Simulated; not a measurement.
CHAlO2 (SMILES [O]1[CH]2[O][Al]12)

The calculation's input:

```
crystal:
  periodic: [false, false, false]
  atoms:
    - symbol: C
      position_ang: [-0.096882, 0.138849, 0.201680]
    - symbol: Al
      position_ang: [1.221453, 1.718160, 1.429474]
    - symbol: O
      position_ang: [1.034749, -0.191388, 0.651050]
    - symbol: O
      position_ang: [-0.529505, 1.306677, 0.402740]
    - symbol: H
      position_ang: [-0.704317, -0.589185, -0.363414]
basis:
  gaussian: {orbitals: def2-TZVPD}
hamiltonian: {xc: {name: PBE0}}
output: {forces: true, orbitals: {seedname: orbitals}}
```

Run with:

```sh
dft run input.yaml --threads 1 --pin off --max-ram 2610MiB --events-out events.jsonl --progress --plain --runs-dir runs
```

Geometry: PBE0-D3(BJ)/pcseg-1.

All numbers below come from isolated molecule in a Gaussian basis; Kohn-Sham density functional theory, functional PBE0.

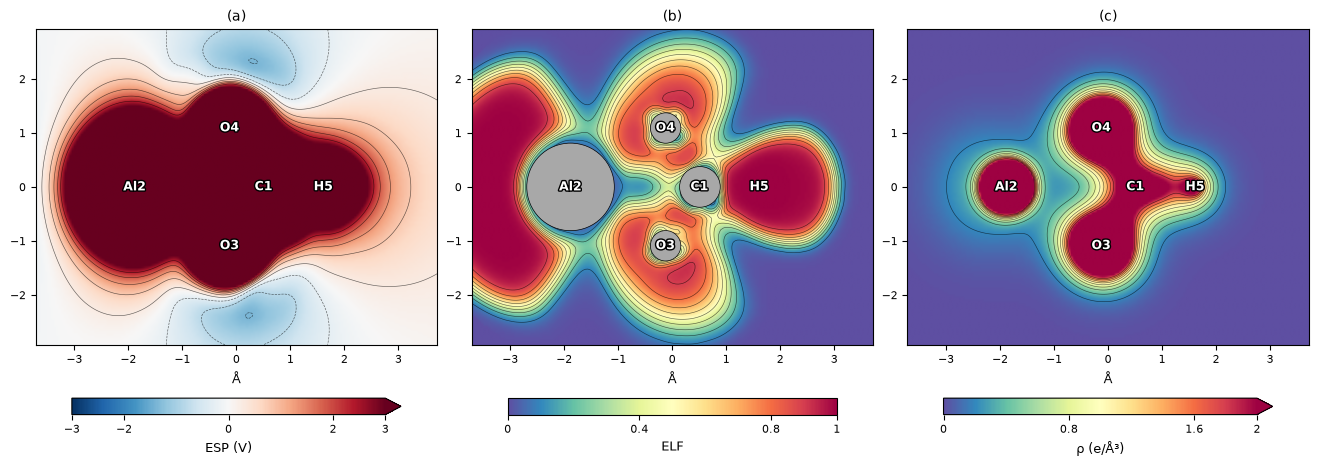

Figure 1. (a) electrostatic potential; (b) electron localisation function; (c) total electron density on the molecular plane. Grey discs cover the atomic cores in the ELF map.

### What do the fields say about this system?

- The section cuts through C, Al, O and H sites.
- C–O (1.26 Å): the density is about 3 e/Å³ at the midpoint; the ELF peaks at about 0.85 between the atoms, as expected for a polar covalent bond.
- Al–O (2.07 Å): ρ at the midpoint is about 0.43 e/Å³; the ELF peaks at about 0.90 in the valence shell of O, 0.6 Å from its nucleus, and is about 0.55 at the midpoint.
- C–Al (2.40 Å): ρ is about 0.32 e/Å³ halfway, with its minimum of 0.26 e/Å³ about 1.5 Å from C; the ELF is about 0.15 at the midpoint.
- C–H (1.10 Å): ρ at the midpoint is about 2.1 e/Å³; the ELF climbs to about 1 towards the hydrogen, as it does in any bond to H; a covalent bond by its length.
- The ELF also peaks beside O3 and O4, away from the bonds: lone-pair regions.
- In this plane, outside the dense part of the molecule, the potential is most negative (−1.4 V) near O3 and O4.

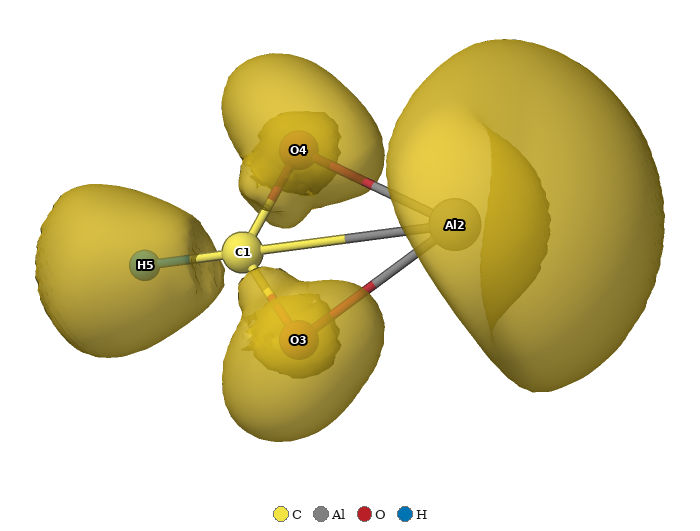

Figure 2. Isosurface of the electron localisation function at 0.75 (yellow), seen at a tilt. Core shells and regions of very low density are left out.

### Where are the electrons localised?

The surface consists of one region around a hydrogen nucleus, two regions on O in which the atom's valence shell and bonds are merged and one lobe on Al, pointing away from the bonds (lone pairs).

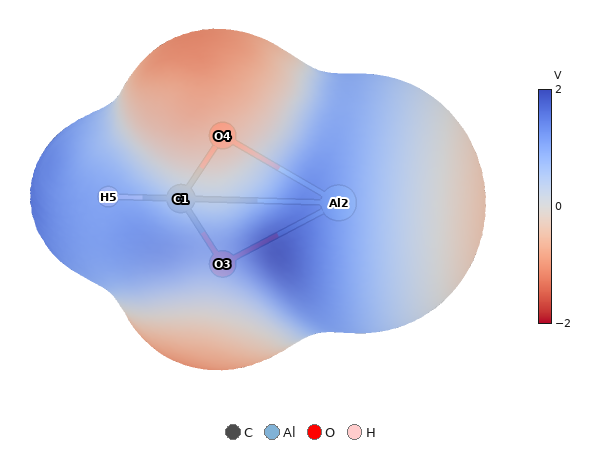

Figure 3. The molecular electrostatic potential painted on the density surface at 0.002 e/bohr³, seen at a tilt; the colour scale runs from red (negative) to blue (positive).

### Where is the surface potential most negative and most positive?

The most negative region (about −1.1 V, or −25 kcal/mol for a unit charge) lies over O3 and O4, the most positive (about +1.9 V, or +44 kcal/mol for a unit charge) over Al2.

The run behind this (5 atoms in its input) needed 2.4 s on one thread of AMD EPYC 9R45 (Zen 5). The host was shared, and the program was a development build.
